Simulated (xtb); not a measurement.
# GFN2-xTB run of C3H7FSi (SMILES C=CC[SiH2]F)

We compute a structure relaxation of C3H7FSi. 

Program for the calculation: xtb 6.7.1 later snapshot.

4 further runs of the same task are left out: 4 set aside as unsound or not needed.

## (1) The system as given

C3H7FSi: 12 atoms, total charge 0, spin state singlet. As SMILES, `C=CC[SiH2]F`. Geometry: a rough force-field guess. This is one conformer, not always the lowest. The run starts from this shape.

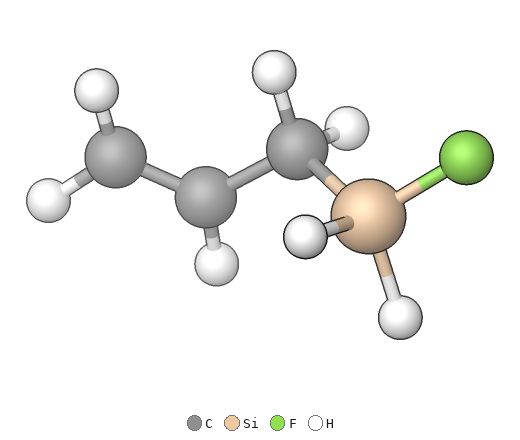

Viewed from a chosen angle; carbon grey, silicon light orange, fluorine green, hydrogen white.

## (2) A structure relaxation at GFN2-xTB

Input file xtb.inp:

```
$chrg 0
$spin 0
$end
```

Input file mol.coord:

```
$coord
      0.715639283396      3.676084230235      1.280289449434  c
      0.406858034632      1.982322704732     -0.537816055068  c
      1.060514301140     -0.743229284815     -0.190295420750  c
     -1.379689043589     -3.055876116132     -0.540083726418  si
     -0.365473032503     -5.879315918936     -0.256246862499  f
      0.112060759190      5.740987966613      0.869462989940  h
      1.364382261980      3.328563595916      3.148283723627  h
     -0.185571105438      2.579287187502     -2.413180261147  h
      1.975897635909     -0.987192927505      1.787491941284  h
      2.603097736672     -1.208668829311     -1.497230008541  h
     -2.701174522540     -2.860478434846     -3.042648033260  h
     -3.461033397252     -2.676797055532      1.456033979024  h
$end
```

On the command line:

```
$ xtb mol.coord --gfn 2 -o tight --input xtb.inp > out.txt 2> xtb.err
```

Log:

```text
* xtb version 6.7.1
[...]
          :  # basis functions                  33          :
[...]
          :  # electrons                        30          :
[...]
          :  Hamiltonian                  GFN2-xTB          :
[...]
          :  net charge                          0          :
          :  unpaired electrons                  0          :
[...]
   *** convergence criteria satisfied after 13 iterations ***
[...]
   *** GEOMETRY OPTIMIZATION CONVERGED AFTER 13 ITERATIONS ***
[...]
   *** convergence criteria satisfied after 3 iterations ***
[...]
         ::                     SUMMARY                     ::
         :::::::::::::::::::::::::::::::::::::::::::::::::::::
         :: total energy             -16.481817190909 Eh    ::
         :: gradient norm              0.000148973760 Eh/a0 ::
         :: HOMO-LUMO gap              4.905231012423 eV    ::
         ::.................................................::
         :: SCC energy               -16.682122908374 Eh    ::
         :: -> isotropic ES            0.028554804380 Eh    ::
         :: -> anisotropic ES          0.002785962065 Eh    ::
         :: -> anisotropic XC          0.007244710635 Eh    ::
         :: -> dispersion             -0.006616189687 Eh    ::
         :: repulsion energy           0.200305717464 Eh    ::
         :: add. restraining           0.000000000000 Eh    ::
         :: total charge              -0.000000000000 e     ::
         :::::::::::::::::::::::::::::::::::::::::::::::::::::
[...]
        15        2.0000           -0.3882536             -10.5649 (HOMO)
        16                         -0.2079896              -5.6597 (LUMO)
[...]
     #   Z          covCN         q      C6AA      α(0)
     1   6          2.837    -0.102    30.573     9.061
     2   6          2.907    -0.036    28.893     8.814
     3   6          3.705    -0.154    23.635     6.950
     4  14          3.443     0.545   102.323    19.736
     5   9          0.705    -0.281    12.114     4.110
     6   1          0.926     0.032     2.564     2.504
     7   1          0.926     0.032     2.555     2.500
     8   1          0.925     0.021     2.721     2.580
     9   1          0.924     0.040     2.444     2.445
    10   1          0.924     0.041     2.431     2.438
    11   1          0.920    -0.069     4.604     3.356
    12   1          0.921    -0.069     4.585     3.349
[...]
molecular dipole:
                 x           y           z       tot (Debye)
 q only:       -0.330       0.311      -0.123
   full:       -0.147       0.527      -0.118       1.424
molecular quadrupole (traceless):
[...]
          | TOTAL ENERGY              -16.481817190909 Eh   |
          | GRADIENT NORM               0.000148973760 Eh/α |
          | HOMO-LUMO GAP               4.905231012423 eV   |
           -------------------------------------------------
[...]
```

Standard error:

```text
normal termination of xtb
```

Run time: 0.062 s. Hardware: 1 thread of Arm Neoverse V2, shared host.

The path in brief:

| step | energy from the first frame kept (eV) |
| --- | --- |
| 0 | 0.0000 |
| 1 | -0.3949 |
| 2 | -0.4557 |
| 3 | -0.4636 |
| 4 | -0.4659 |
| 5 | -0.4666 |
| 6 | -0.4674 |
| 7 | -0.4679 |
| 8 | -0.4688 |
| 9 | -0.4691 |
| 10 | -0.4692 |
| 11 | -0.4693 |
| 12 | -0.4693 |

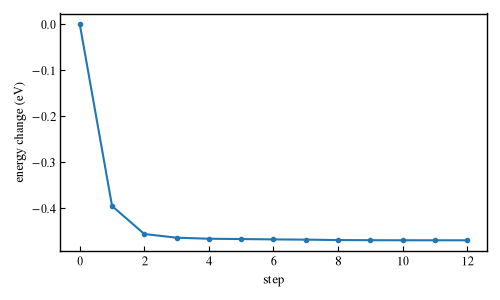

Energy along the run.

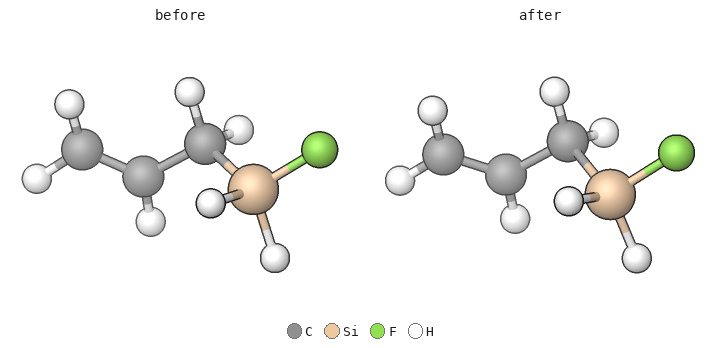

Before and after, at one scale.

After the run. Bond lengths: C1–C2 1.320 Å, C2–C3 1.489 Å, C3–Si4 1.903 Å, Si4–F5 1.614 Å, C1–H6 1.076 Å, C1–H7 1.078 Å, C2–H8 1.083 Å, C3–H9 1.092 Å, C3–H10 1.093 Å, Si4–H11 1.456 Å, Si4–H12 1.454 Å. Some angles: C1–C2–C3 124.7°, C2–C3–Si4 112.2°, C3–Si4–F5 106.5°, C1–C2–H8 120.0°, C3–C2–H8 115.3°, C2–C1–H6 122.1°, C2–C1–H7 121.6°, C2–C3–H9 109.7°, C2–C3–H10 109.3°, Si4–C3–H9 109.5°.

## (3) Summary of results

Level: GFN2-xTB.

| quantity | value |
| --- | --- |
| total energy at the end | -16.48182 Eh |
| dipole moment | 1.42 D |
| HOMO energy | -10.56 eV |
| LUMO energy | -5.66 eV |
| HOMO–LUMO gap | 4.91 eV |
| dispersion energy | -17.37 kJ/mol |
| mean polarisability (D4 model) | 67.8 bohr³ |

In words: At the final geometry: Bond lengths: C1–C2 1.320 Å, C2–C3 1.489 Å, C3–Si4 1.903 Å, Si4–F5 1.614 Å, C1–H6 1.076 Å, C1–H7 1.078 Å, C2–H8 1.083 Å, C3–H9 1.092 Å, C3–H10 1.093 Å, Si4–H11 1.456 Å, Si4–H12 1.454 Å. Some angles: C1–C2–C3 124.7°, C2–C3–Si4 112.2°, C3–Si4–F5 106.5°, C1–C2–H8 120.0°, C3–C2–H8 115.3°, C2–C1–H6 122.1°, C2–C1–H7 121.6°, C2–C3–H9 109.7°, C2–C3–H10 109.3°, Si4–C3–H9 109.5°. The optimisation took 13 steps and changed the energy by -0.469 eV. Mulliken charges run from -0.28 on F5 to +0.54 on Si4.
